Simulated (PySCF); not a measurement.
NMR shielding calculation, with input and output: C3H5F3O

- system: C3H5F3O (CF3CH(OH)CH3)
- method: GIAO PBE0/pcSseg-1 NMR shielding, non-relativistic, gas phase (PySCF 2.14.0)

The geometry comes from this level: GFN2-xTB. Figures and captions count atoms from 1; the log counts them from 0 in places.

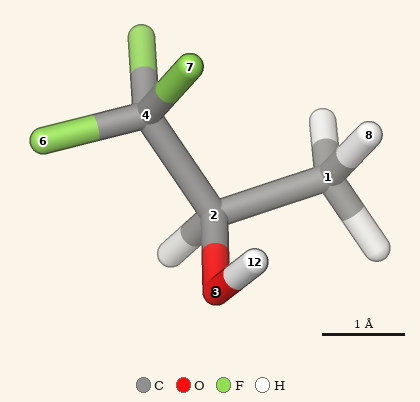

The structure (stick view, seen at a tilt; atoms are numbered from 1 in the order of the input). Bond lengths as drawn: C–C 1.53 to 1.54 Å, C–F 1.34 to 1.35 Å, C–H 1.09 to 1.10 Å, C–O 1.40 Å and H–O 0.97 Å.

The input:
```
{"job": {"xc": "PBE0", "basis": "pcSseg-1", "kind": "nmr", "pop": true}, "charge": 0, "multiplicity": 1}
C     -1.266204    -0.409543    -0.102017
C     -0.020460     0.415381    -0.418270
O     -0.051227     1.696970     0.136656
C      1.227715    -0.334809     0.078962
F      1.311609    -1.573796    -0.426075
F      2.365341     0.290529    -0.235333
F      1.214366    -0.461831     1.418559
H     -1.340039    -0.584612     0.970366
H     -1.227219    -1.366798    -0.614084
H     -2.146179     0.135752    -0.431489
H      0.094990     0.557788    -1.498234
H     -0.161496     1.634282     1.094932
```

The first line tells a small driver script what to run in PySCF; the rest is the geometry in Å.

Command:
```bash
OMP_NUM_THREADS=1 python <driver script> task.json out
```

What the program printed:
```
coarse grid: 10704 points
cycle   1  E = -491.3015442570  dE =  1.037e+00  |g| = 1.034e+00  |ddm| = 2.879e+00
cycle   2  E = -491.1015915889  dE =  2.000e-01  |g| = 1.547e+00  |ddm| = 1.381e+00
cycle   3  E = -491.4821214342  dE = -3.805e-01  |g| = 7.337e-02  |ddm| = 8.747e-01
cycle   4  E = -491.4829243322  dE = -8.029e-04  |g| = 4.269e-02  |ddm| = 7.857e-02
cycle   5  E = -491.4833231270  dE = -3.988e-04  |g| = 7.913e-03  |ddm| = 3.309e-02
cycle   6  E = -491.4833323483  dE = -9.221e-06  |g| = 3.086e-03  |ddm| = 6.079e-03
final grid: 106504 points
cycle   7  E = -491.5532448832  dE = -4.316e-05  |g| = 9.990e-03  |ddm| = 2.271e-02
cycle   8  E = -491.5532254486  dE =  1.943e-05  |g| = 1.468e-02  |ddm| = 1.492e-02
cycle   9  E = -491.5532626525  dE = -3.720e-05  |g| = 6.152e-04  |ddm| = 8.909e-03
cycle  10  E = -491.5532627183  dE = -6.579e-08  |g| = 2.407e-04  |ddm| = 5.878e-04
cycle  11  E = -491.5532627308  dE = -1.255e-08  |g| = 5.026e-05  |ddm| = 1.914e-04
cycle  12  E = -491.5532627312  dE = -3.702e-10  |g| = 1.700e-05  |ddm| = 3.763e-05
```

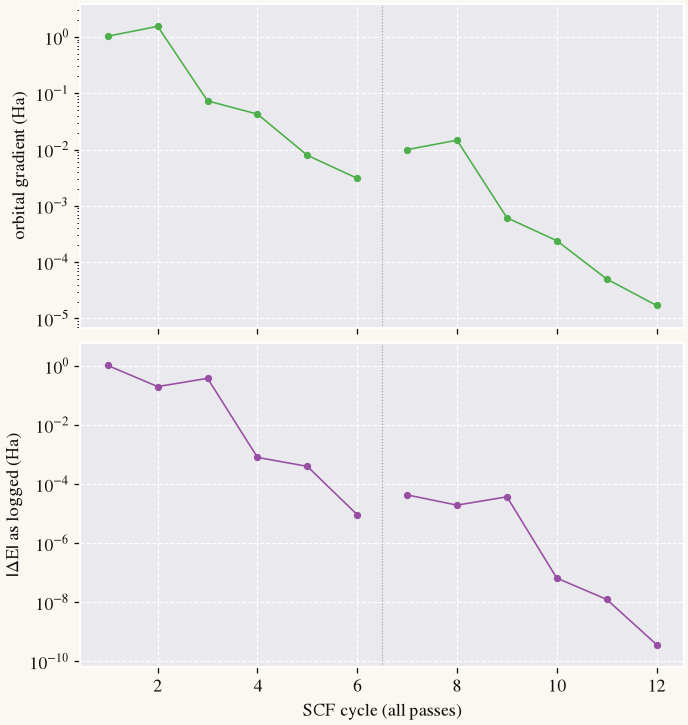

Convergence of the self-consistent field: orbital gradient and size of the energy change against the SCF cycle. The dotted line marks the change from a coarse to the final integration grid. The first 6 cycles use a coarse grid, the final grid takes over at cycle 7, and the field converges after 12 cycles in all.

```
converged SCF energy = -491.5532627312

GIAO shielding tensors (ppm)
atom      isotropic    diamagn.    paramagn.     s11        s22        s33       span
  0 C      167.300     248.786     -81.487    149.759    163.248    188.892     39.133
  1 C      114.280     245.180    -130.899     93.742    109.886    139.213     45.471
  2 O      288.008     388.155    -100.148    246.600    297.129    320.295     73.695
  3 C       51.992     242.588    -190.596     46.436     52.922     56.619     10.183
  4 F      267.273     473.775    -206.502    184.413    274.343    343.062    158.649
  5 F      265.110     471.505    -206.395    179.947    267.544    347.839    167.892
  6 F      281.543     474.661    -193.119    197.801    293.260    353.567    155.766
  7 H       30.488      30.370       0.119     26.735     29.825     34.904      8.169
  8 H       30.221      29.671       0.550     25.357     28.745     36.562     11.206
  9 H       30.220      29.147       1.073     26.359     27.556     36.744     10.385
 10 H       27.611      29.381      -1.770     25.238     26.484     31.112      5.874
 11 H       30.843      32.274      -1.431     22.860     28.491     41.178     18.318
```

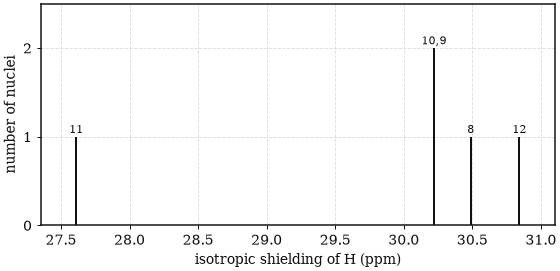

Isotropic shieldings of the hydrogen nuclei in this fixed geometry, labelled by atom number; shielding grows to the right, so chemical shift grows to the left. The least shielded is H11 (27.6 ppm), the most shielded H12 (30.8 ppm).

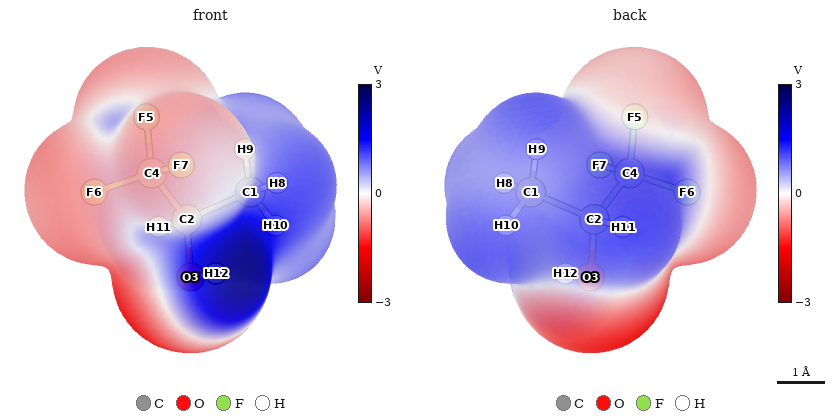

The molecular electrostatic potential painted on the density surface at 0.002 e/bohr³, seen at a tilt and from behind; red is negative and blue positive. Its dipole moment is 2.10 D.

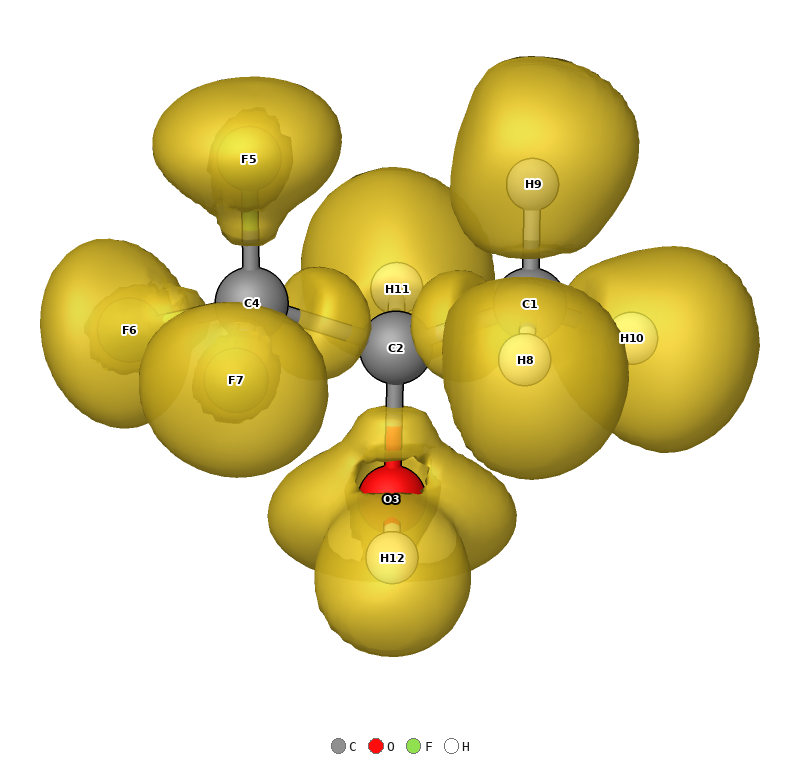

Isosurface of the electron localisation function at 0.75 (yellow), seen at a tilt. Core shells and regions of very low density are left out. Values along some short contacts: C–F (1.34 Å): the ELF peaks at about 0.85 between the atoms, which marks a polar covalent bond.

Summary:

- outcome: converged
- total energy: −491.553263 hartree
- HOMO: −8.64 eV
- LUMO: 1.25 eV
- dipole moment: 2.10 D
- isotropic shielding, C: 52.0 to 167.3 ppm
- isotropic shielding, O: 288.0 ppm
- isotropic shielding, F: 265.1 to 281.5 ppm
- isotropic shielding, H: 27.6 to 30.8 ppm
- hardware: 1 CPU thread, shared host
- wall time: 19 s
- peak memory: 0.77 GiB

Hardware: one thread of Intel Xeon Platinum 8375C. The machine was shared with other jobs.
